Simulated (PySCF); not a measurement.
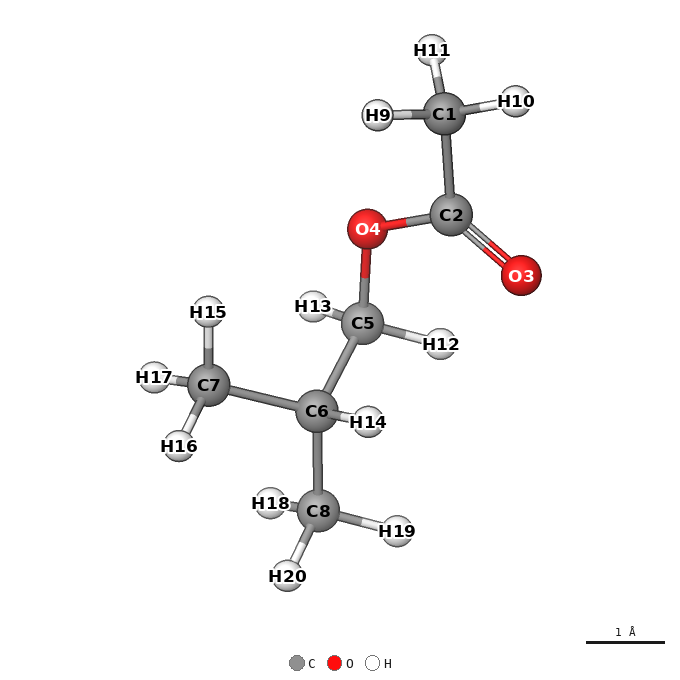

Numbered structure. The geometry was computed by an optimisation with PBE0-D3(BJ)/def2-SVP. No frequency run is at hand to confirm it as a minimum.

Give the bond lengths. Leave out bonds to hydrogen.

```tsv
bond	length (Å)	order
C1–C2	1.501	single
C2–O3	1.203	double
C2–O4	1.342	single
O4–C5	1.425	single
C5–C6	1.523	single
C6–C7	1.523	single
C6–C8	1.523	single
```

The PBE0-D3(BJ)/def2-SVP geometry optimisation behind this (20 atoms in its input) took 71 s (wall time) on one thread (processor not recorded).
